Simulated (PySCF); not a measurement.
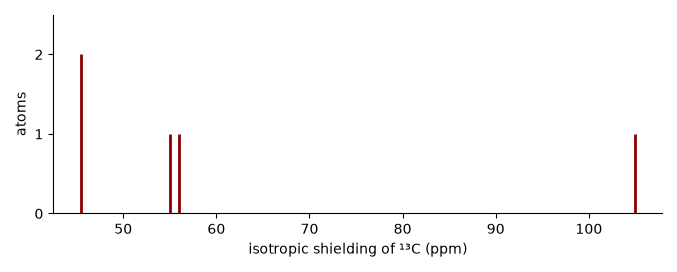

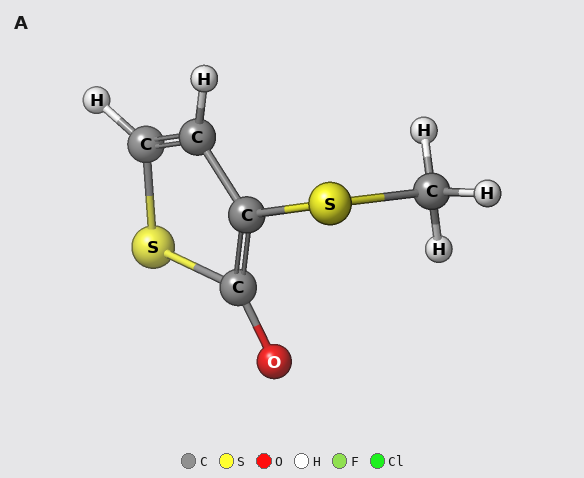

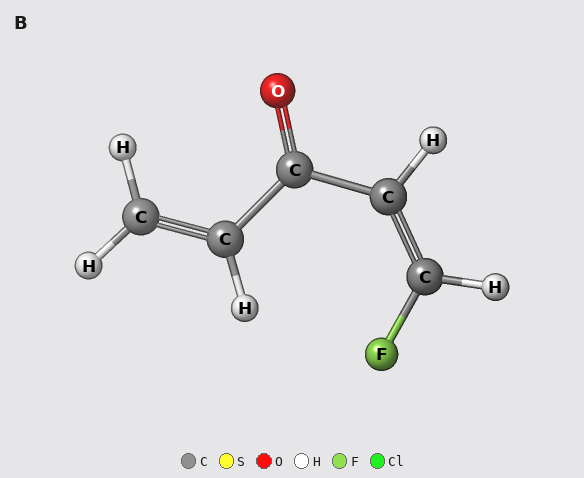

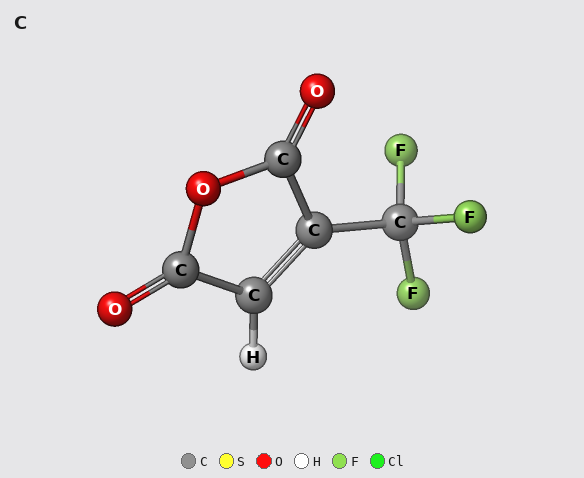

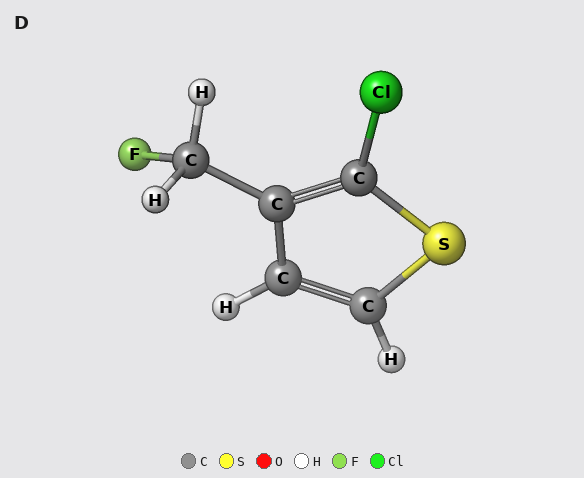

The sticks are computed shieldings of one of the molecules, for one fixed geometry (GFN2-xTB) with near-equal lines merged to their mean. Low shielding means a high chemical shift. Method: GIAO PBE0/pcSseg-1 NMR shielding, non-relativistic, gas phase (PySCF 2.14.0).

Which molecule gives this pattern?

D, `FCc1ccsc1Cl`. Its 5 C atoms give lines at 45.4 (2 atoms), 55.0, 56.0, 104.9 ppm.

Cost: 4 timed runs behind this (PBE0/pcSseg-1 NMR shielding; inputs of 12 to 13 atoms) took 13 to 46 s of wall time each, on one thread of Arm Neoverse N1 or Arm Neoverse V2. The hosts were shared with other jobs.
